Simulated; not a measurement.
## AlN: 7 runs along one coordinate

System: AlN (slab, 2 atoms in the cell).
Method: DFT r2SCAN, scalar-relativistic, plane waves, PAW, no spin polarisation.

The 7 runs differ only in the geometry, by a strain of the cell at fixed fractional positions. Against run 4, the strain is εxx = η and εyy = η.

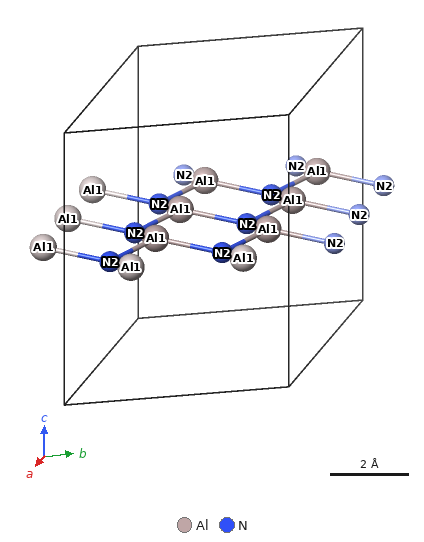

Figure 1. The structure of run 4 (ball-and-stick view of the 3 × 2 repeat of the cell, with the vacuum cut short, seen slightly off an axis; neighbours outside the cell are drawn fainter; atoms are numbered from 1 in the order of the input).

### Input of run 4
```yaml
crystal:
  lattice:
    - [3.06, 0.0, 0.0]
    - [-1.53, 2.6500377356, 0.0]
    - [0.0, 0.0, 28.0]
  atoms:
    - { symbol: Al, position: [0.3333333333, 0.6666666667, 0.5051071429] }
    - { symbol: "N", position: [0.6666666667, 0.3333333333, 0.4948928571] }
  periodic: [true, true, false]
basis:
  ecutwfc: 500
kpoints:
  mp_grid: { grid: [9, 9, 1] }
hamiltonian:
  xc: r2scan
scf:
  occupations: { method: gaussian, width: 0.02 }
output:
  forces: true
  stress: true
  eigenvalues: true
```

Command:
```bash
dft run input.yaml --threads 1 --pin off --max-ram 3072MiB --backend cpu --events-out ev --progress --plain --runs-dir out
```

Lattice vectors (Å) and fractional positions of run 4:
```
   3.060000    0.000000    0.000000
  -1.530000    2.650038    0.000000
   0.000000    0.000000   28.000000
Al  0.333333  0.666667  0.505107
N   0.666667  0.333333  0.494893
```

Run 6 differs from it as follows:
```diff
-    - [3.06, 0.0, 0.0]
-    - [-1.53, 2.6500377356, 0.0]
+    - [3.16, 0.0, 0.0]
+    - [-1.58, 2.7366402759, 0.0]
```

### Results, with one run withheld

```tsv
run	strain parameter η (%)	free energy per atom, from the lowest run given (meV)	gap on the mesh (eV)
1	−4.9020	220.68	2.84
2	−3.2680	110.12	2.85
3	−1.6340	39.56	2.84
4	0.0000	4.27	2.81
5	1.6340	0.00	2.77
6	3.2680	?	?
7	6.5359	136.80	2.54
```

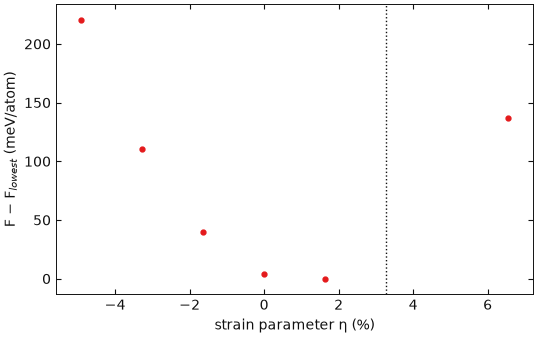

Figure 2. Free energy per atom of the runs given; the dotted line marks run 6.

Estimate the energy of run 6 from the others.

A cubic polynomial in the coordinate, fitted to the 6 runs given, misses them by at most 0.20 meV per atom. With x = η + 0.2724, it reads F = 7.7029 − 14.873 x + 6.0118 x² − 0.15311 x³ (meV per atom). At run 6 it gives 23.61 meV per atom, and the run itself gives 22.90. The fit has its minimum at η = 1.0293 %. So low a polynomial doesn't follow these energies more closely. The gap on the mesh lies between 2.54 eV (run 7) and 2.85 eV (run 2); run 6 has 2.71 eV. These are gaps of this functional on this mesh, which can miss the band edges; they aren't the measured gap.

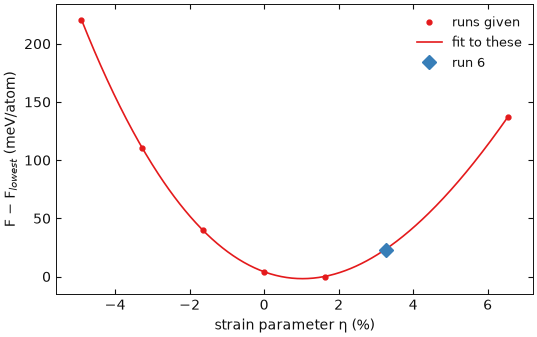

Figure 3. The fit and the withheld run.

### Output, shortened to warnings, some set-up lines, iterations and results (run 6)
```
Basis set: ecut = 500 eV, 6103 PW (Γ), exchange–correlation on 96×96×864 points (64 copies of the dense FFT grid, shifted against one another)
Symmetry: 6 space group operations
k-points: 12 of 81 (time reversal used)
Initial density: superposition of atomic densities (neutral atoms: chi_scale 0, normalization atom), corrected by the library's trained network
[...]
SCF iter   1: F=—  HF=-926.947124 eV  |F-HF|=—  |Δ(HF+E_count)|=         —  Δρ=2.78e-3  dr2=3.99e-2  dr2_τ=1.22e-1  ethr=1.77e-3  ⟨swp⟩=9.8  Hψ=1146  notcnv=0
SCF iter   2: F=—  HF=-926.995609 eV  |F-HF|=—  |Δ(HF+E_count)|=   4.85e-2  Δρ=2.93e-3  dr2=4.22e-2  dr2_τ=2.49e-3  ethr=4.99e-4  ⟨swp⟩=3.2  Hψ=330  notcnv=0
SCF iter   3: F=—  HF=-926.987840 eV  |F-HF|=—  |Δ(HF+E_count)|=   7.77e-3  Δρ=1.08e-3  dr2=2.12e-3  dr2_τ=8.59e-5  ethr=4.99e-4  ⟨swp⟩=3.4  Hψ=198  notcnv=0
SCF iter   4: F=—  HF=-926.988429 eV  |F-HF|=—  |Δ(HF+E_count)|=   5.89e-4  Δρ=1.94e-4  dr2=7.20e-5  dr2_τ=4.23e-6  ethr=2.65e-5  ⟨swp⟩=5.2  Hψ=323  notcnv=0
SCF iter   5: F=—  HF=-926.988444 eV  |F-HF|=—  |Δ(HF+E_count)|=   1.45e-5  Δρ=7.23e-5  dr2=6.73e-6  dr2_τ=2.64e-7  ethr=9.00e-7  ⟨swp⟩=3.1  Hψ=222  notcnv=0
SCF iter   6: F=—  HF=-926.988449 eV  |F-HF|=—  |Δ(HF+E_count)|=   4.88e-6  Δρ=3.29e-5  dr2=1.94e-6  dr2_τ=7.44e-8  ethr=8.42e-8  ⟨swp⟩=3.0  Hψ=172  notcnv=0
SCF iter   7: F=-926.988450 eV  HF=-926.988450 eV  |F-HF|=1.41e-8  |Δ(HF+E_count)|=   1.28e-6  Δρ=3.92e-6  dr2=4.18e-8  dr2_τ=2.93e-9  ethr=1.25e-9  ⟨swp⟩=9.5  Hψ=779  …
SCF 1 converged in 7 iterations: F = -926.988450 eV  dr2 = 4.18e-8
SCF converged after 7 iterations
Free energy (F): -926.988450 eV
Harris-Foulkes:  -926.988450 eV  (|F-HF|=1.41e-8)
Internal energy: -926.988450 eV  (E = F + TS)
E sigma→0 (E₀):  -926.988450 eV
Fermi energy:    -4.315563 eV
--- Per-component energies (eV) ---
  E_band       = -84.091585
  E_kinetic    = 154.036829
  E_local      = -4524.836541  (includes V_loc(G=0)·N_el)
  E_nonlocal   = 54.431562
  E_hartree    = 2182.186291
  E_xc         = -96.077541
  E_vxc        = -115.820323  (∫ρ·V_xc dr)
  E_paw        = -601.981306  (= ΣΔE_a)
  E_vpaw       = -22.942344  (= ΣTr[D̂ρ^β])
  E_aug_tail   = 0.000017  (compensation charges beyond the density's cutoff)
  E_vtau       = 6.669425  (kinetic-family band-sum trace: ∫τ·v_τ [+ j·A + Jᵃ·Aᵃ] dr)
  E_ewald      = 1905.341912
  E_core_change = -0.089673  (= ΣΔE_core)
  E_smearing   = -0.000000  (= −TS)
  E_closure    = -0.000000  (closes the sum)
  Σ components = -926.988450   (vs F -926.988450, Δ=0.00e0)
--- Forces (eV/Å), atoms counted from 1 ---
  atom   1  Al    -0.00000000    -0.00000000    -1.94483125
  atom   2  N      0.00000000     0.00000000     1.94477184
  max |Σ_I F_I| component: 5.94e-5 eV/Å
--- 2D stress c σ (N/m, compression-positive) ---
       -4.135379       0.000000       0.000000
        0.000000      -4.135379       0.000000
        0.000000       0.000000       0.000000
  P = ½ c Tr σ = -4.1354 N/m
  ° read free of the cell's end (the report's vacuum.weakly_bound_levels)
```
